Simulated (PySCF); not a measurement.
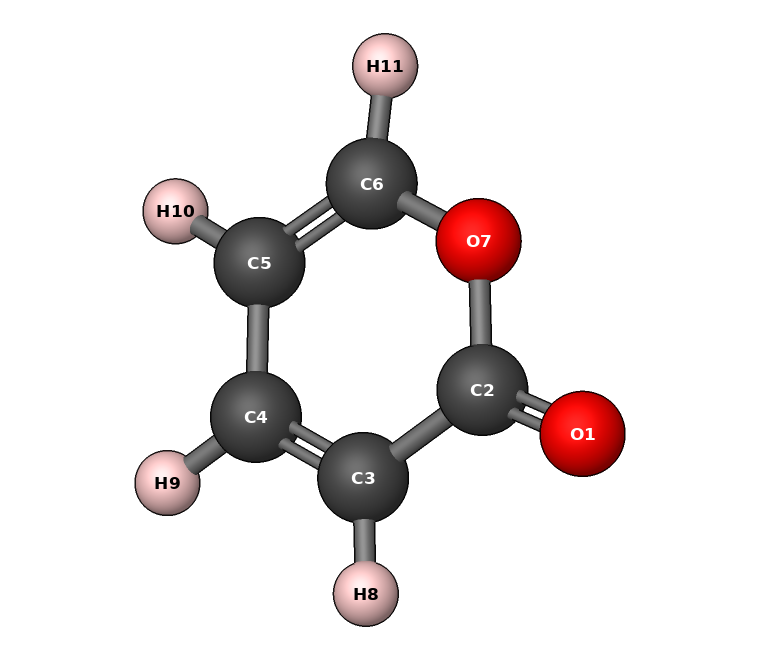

The questions are on ESP-fitted charges. The computed structure is the end point of a GFN2-xTB optimisation. No frequency run is at hand to confirm it as a minimum. Method: PBE0/pcSseg-1, gas phase (PySCF 2.14.0).

Which atom carries the highest charge (most positive or least negative)?

C2 (1.00 e).

And the lowest?

C3 (−0.69 e).

List the ESP-fitted charges.

```
atom  value (e)
  O1      −0.59
  C2       1.00
  C3      −0.69
  C4       0.31
  C5      −0.59
  C6       0.32
  O7      −0.43
  H8       0.24
  H9       0.10
 H10       0.23
 H11       0.11
```

Cost: the PBE0/pcSseg-1 NMR shielding run behind this (11 atoms in its input) needed 9.2 s of wall time on one thread (processor not recorded).
